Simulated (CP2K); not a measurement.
**BLYP-D3(BJ)/DZVP-MOLOPT-SR-GTH (core potential) run of C4H4N2 (pyrazine)**

Aim: the energy change on altering one bond length of C4H4N2 (pyrazine) at BLYP-D3(BJ)/DZVP-MOLOPT-SR-GTH (core potential), from 2 runs. 

The calculation is run with CP2K 2026.2.

1 further run of the same task is left out (set aside as unsound or not needed).

## 1. The molecule

C4H4N2: 10 atoms, total charge 0, spin state singlet. As SMILES, `c1cnccn1`. The shape is that of a PBE0-D4/def2-TZVP optimisation.

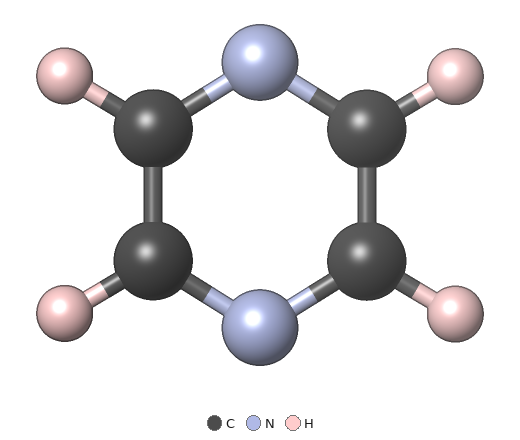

Viewed from a chosen angle; carbon dark grey, nitrogen light blue, hydrogen pink.

## 2. A single-point energy at BLYP-D3(BJ)/DZVP-MOLOPT-SR-GTH (core potential)

File mol.inp:

```
&GLOBAL
   PROJECT mol
   RUN_TYPE ENERGY
   PRINT_LEVEL MEDIUM
&END GLOBAL

&FORCE_EVAL
   METHOD Quickstep
   &DFT
      BASIS_SET_FILE_NAME BASIS_MOLOPT
      POTENTIAL_FILE_NAME GTH_POTENTIALS
      &QS
         METHOD GPW
         EPS_DEFAULT 1.0E-10
      &END QS
      &MGRID
         CUTOFF 400
         REL_CUTOFF 50
         NGRIDS 4
      &END MGRID
      &POISSON
         PERIODIC NONE
         POISSON_SOLVER MULTIPOLE
      &END POISSON
      # SCF settings
      &SCF
         SCF_GUESS ATOMIC
         EPS_SCF 1.0E-06
         MAX_SCF 80
         ADDED_MOS 5
         &DIAGONALIZATION
            ALGORITHM STANDARD
         &END DIAGONALIZATION
         &MIXING
            METHOD DIRECT_P_MIXING
            ALPHA 0.4
         &END MIXING
      &END SCF
      # exchange and correlation
      &XC
         &XC_FUNCTIONAL BLYP
         &END XC_FUNCTIONAL
         &VDW_POTENTIAL
            POTENTIAL_TYPE PAIR_POTENTIAL
            &PAIR_POTENTIAL
               TYPE DFTD3(BJ)
               PARAMETER_FILE_NAME dftd3.dat
               REFERENCE_FUNCTIONAL BLYP
               R_CUTOFF 15
            &END PAIR_POTENTIAL
         &END VDW_POTENTIAL
      &END XC
      &PRINT
         &MOMENTS
            PERIODIC F
            REFERENCE COM
            MAX_MOMENT 1
         &END MOMENTS
         &MO ON
            ENERGIES T
            OCCUPATION_NUMBERS T
            NDIGITS 6
            &EACH
               QS_SCF 0
            &END EACH
            ADD_LAST NUMERIC
         &END MO
         &HIRSHFELD OFF
         &END HIRSHFELD
      &END PRINT
   &END DFT
   # atoms, cell and kinds
   &SUBSYS
      &CELL
         ABC 9 11.4 9.9
         PERIODIC NONE
      &END CELL
      &COORD
         C      4.968250     4.757400     4.149550
         C      3.993050     4.488000     5.100350
         N      3.519050     5.429000     5.906450
         C      4.031650     6.642600     5.750450
         C      5.006850     6.912000     4.799750
         N      5.480950     5.971000     3.993650
         H      5.343050     3.972500     3.499050
         H      3.586250     3.487100     5.211950
         H      3.656850     7.427500     6.400950
         H      5.413650     7.912900     4.688050
      &END COORD
      &KIND C
         BASIS_SET DZVP-MOLOPT-SR-GTH-q4
         POTENTIAL GTH-BLYP-q4
      &END KIND
      &KIND N
         BASIS_SET DZVP-MOLOPT-SR-GTH-q5
         POTENTIAL GTH-BLYP-q5
      &END KIND
      &KIND H
         BASIS_SET DZVP-MOLOPT-SR-GTH-q1
         POTENTIAL GTH-BLYP-q1
      &END KIND
   &END SUBSYS
&END FORCE_EVAL
```

The run is started by

```console
$ OMP_NUM_THREADS=1 cp2k.psmp -i mol.inp -o mol.out
```

What it wrote:

```text
CP2K| version string:                                       CP2K version 2026.2
[...]
 GLOBAL| Method name                                                        CP2K
[...]
 GLOBAL| Run type                                                         ENERGY
[...]
 DFT| Spin restricted Kohn-Sham (RKS) calculation                            RKS
 DFT| Multiplicity                                                             1
[...]
 DFT| Charge                                                                   0
[...]
 FUNCTIONAL| BECKE88:
 FUNCTIONAL| LYP:
[...]
 QS| Method:                                                                 GPW
[...]
 QS| Density cutoff [a.u.]:                                                200.0
[...]
 QS| Relative density cutoff [a.u.]:                                        25.0
[...]
                             - Atoms:                                         10
[...]
                             - Spherical basis functions:                     98
[...]
 Number of electrons:                                                         30
[...]
     1 P_Mix/Diag. 0.40E+00    1.0     0.90433170       -44.1348044476 -4.41E+01
[...]
    14 DIIS/Diag.  0.77E-06    1.2     0.00000069       -44.8704366066 -3.05E-12
  *** SCF run converged in    14 steps ***
[...]
  Overlap energy of the core charge distribution:               0.00000226313106
  Self energy of the core charge distribution:               -108.90866083955125
  Core Hamiltonian energy:                                     33.56453610740604
  Hartree energy:                                              43.80921582856577
  Exchange-correlation energy:                                -13.31652055800807
  Dispersion energy:                                           -0.01900940816700
  Total energy:                                               -44.87043660662344
[...]
                     Mulliken Population Analysis
 #  Atom  Element  Kind  Atomic population                           Net charge
       1     C        1          3.960938                              0.039062
       2     C        1          3.961335                              0.038665
       3     N        2          5.189870                             -0.189870
       4     C        1          3.960944                              0.039056
       5     C        1          3.961346                              0.038654
       6     N        2          5.189872                             -0.189872
       7     H        3          0.943860                              0.056140
       8     H        3          0.943991                              0.056009
       9     H        3          0.943861                              0.056139
      10     H        3          0.943984                              0.056016
 # Total charge                             30.000000                 -0.000000
[...]
  Dipole moment [Debye]
    X= -0.1674729E-03 Y= -0.8755643E-04 Z= -0.1363489E-03  Total=      0.0002330
 ENERGY| Total FORCE_EVAL ( QS ) energy [hartree]            -44.870436606623436
[...]
```

Wall time 18 s (1 thread of Arm Neoverse V1, shared host); peak memory 0.86 GiB.

## 3. The distorted shape at the same level

File qs.inp:

```
&FORCE_EVAL
  METHOD QS
  &DFT
    BASIS_SET_FILE_NAME BASIS_MOLOPT
    POTENTIAL_FILE_NAME GTH_POTENTIALS
    CHARGE 0
    MULTIPLICITY 1
    &QS
      METHOD GPW
      EPS_DEFAULT 1.0E-10
    &END
    # plane-wave cutoff in Ry
    &MGRID
      CUTOFF 400
      REL_CUTOFF 50
      NGRIDS 4
    &END
    &POISSON
      PERIODIC NONE
      POISSON_SOLVER MULTIPOLE
    &END
    # self-consistent field
    &SCF
      SCF_GUESS ATOMIC
      EPS_SCF 1.0E-06
      MAX_SCF 100
      ADDED_MOS 3
      &DIAGONALIZATION
        ALGORITHM STANDARD
      &END
      &MIXING
        METHOD BROYDEN_MIXING
        ALPHA 0.2
        NBUFFER 4
      &END
    &END
    &XC
      &XC_FUNCTIONAL BLYP
      &END
      &VDW_POTENTIAL
        POTENTIAL_TYPE PAIR_POTENTIAL
        &PAIR_POTENTIAL
          TYPE DFTD3(BJ)
          PARAMETER_FILE_NAME dftd3.dat
          REFERENCE_FUNCTIONAL BLYP
          R_CUTOFF 15
        &END
      &END
    &END
    # extra output
    &PRINT
      &MOMENTS
        PERIODIC F
        REFERENCE COM
        MAX_MOMENT 1
      &END
      &MO ON
        ENERGIES T
        OCCUPATION_NUMBERS T
        NDIGITS 6
        &EACH
          QS_SCF 0
        &END
        ADD_LAST NUMERIC
      &END
      &HIRSHFELD OFF
      &END
    &END
  &END
  # atoms, cell and kinds
  &SUBSYS
    # box in angstrom
    &CELL
      ABC [angstrom] 9.3 11.9 10.7
      PERIODIC NONE
    &END
    &COORD
      C      4.962320     5.235640     4.939849
      C      3.987120     4.966240     5.890649
      N      3.513120     5.907240     6.696749
      C      4.025720     7.120840     6.540750
      C      5.000920     7.390240     5.590049
      N      5.475020     6.449240     4.783949
      H      5.786880     3.508861     3.508750
      H      3.580320     3.965340     6.002250
      H      3.650920     7.905740     7.191250
      H      5.407720     8.391140     5.478349
    &END
    &KIND C
      BASIS_SET DZVP-MOLOPT-SR-GTH-q4
      POTENTIAL GTH-BLYP-q4
    &END
    &KIND N
      BASIS_SET DZVP-MOLOPT-SR-GTH-q5
      POTENTIAL GTH-BLYP-q5
    &END
    &KIND H
      BASIS_SET DZVP-MOLOPT-SR-GTH-q1
      POTENTIAL GTH-BLYP-q1
    &END
  &END
&END

&GLOBAL
  PROJECT_NAME qs
  RUN_TYPE ENERGY
  PRINT_LEVEL MEDIUM
&END
```

The run is started by

```console
$ OMP_NUM_THREADS=1 cp2k.psmp -i qs.inp -o qs.out
```

What it wrote:

```text
CP2K| version string:                                       CP2K version 2026.2
[...]
 GLOBAL| Method name                                                        CP2K
[...]
 GLOBAL| Run type                                                         ENERGY
[...]
 DFT| Spin restricted Kohn-Sham (RKS) calculation                            RKS
 DFT| Multiplicity                                                             1
[...]
 DFT| Charge                                                                   0
[...]
 FUNCTIONAL| BECKE88:
 FUNCTIONAL| LYP:
[...]
 QS| Method:                                                                 GPW
[...]
 QS| Density cutoff [a.u.]:                                                200.0
[...]
 QS| Relative density cutoff [a.u.]:                                        25.0
[...]
                             - Atoms:                                         10
[...]
                             - Spherical basis functions:                     98
[...]
 Number of electrons:                                                         30
[...]
     1 NoMix/Diag. 0.20E+00    1.4     0.90372207       -44.0162660418 -4.40E+01
[...]
    31 Broy./Diag. 0.20E+00    1.8     0.00000068       -44.6800213230  5.68E-07
  *** SCF run converged in    31 steps ***
[...]
  Overlap energy of the core charge distribution:               0.00000192438935
  Self energy of the core charge distribution:               -108.90866083955125
  Core Hamiltonian energy:                                     33.32494127242512
  Hartree energy:                                              44.08760127318592
  Exchange-correlation energy:                                -13.16492356605315
  Dispersion energy:                                           -0.01898138741809
  Total energy:                                               -44.68002132302210
[...]
                     Mulliken Population Analysis
 #  Atom  Element  Kind  Atomic population                           Net charge
       1     C        1          3.972725                              0.027275
       2     C        1          3.985431                              0.014569
       3     N        2          5.172610                             -0.172610
       4     C        1          3.961032                              0.038968
       5     C        1          3.960955                              0.039045
       6     N        2          5.240973                             -0.240973
       7     H        3          0.871266                              0.128734
       8     H        3          0.949562                              0.050438
       9     H        3          0.942072                              0.057928
      10     H        3          0.943374                              0.056626
 # Total charge                             30.000000                 -0.000000
[...]
  Dipole moment [Debye]
    X=  0.2038194E-01 Y=  0.3262733E+00 Z=  0.8106035E-01  Total=      0.3368092
 ENERGY| Total FORCE_EVAL ( QS ) energy [hartree]            -44.680021323022096
[...]
```

Run time: 54 s. Hardware: 1 thread of Arm Neoverse V1, shared host; peak memory 1.4 GiB.

## 4. Summary of results

Level: BLYP-D3(BJ)/DZVP-MOLOPT-SR-GTH (core potential).

```
                                                         quantity          value
                                        first shape: total energy   -44.87044 Eh
                                       first shape: dipole moment         0.00 D
                                         first shape: HOMO energy       -5.62 eV
                                         first shape: LUMO energy       -2.15 eV
                                       first shape: HOMO–LUMO gap        3.46 eV
                                   first shape: dispersion energy  -49.91 kJ/mol
                                    distorted shape: total energy   -44.68002 Eh
                                   distorted shape: dipole moment         0.34 D
                                     distorted shape: HOMO energy       -5.14 eV
                                     distorted shape: LUMO energy       -2.99 eV
                                   distorted shape: HOMO–LUMO gap        2.15 eV
                               distorted shape: dispersion energy  -49.84 kJ/mol
energy change with the C1–H7 bond stretched from 1.086 to 2.389 Å       5.181 eV
```

One bond (distorted shape) is far stretched, which a spin-restricted single reference describes badly; a broken-symmetry solution may lie lower. With the C1–H7 bond stretched from 1.086 to 2.389 Å the energy rises by 5.18 eV (500 kJ/mol). The first shape isn't relaxed at this level, so the change isn't measured from a minimum. A restricted reference can't describe the breaking bond well at this length.
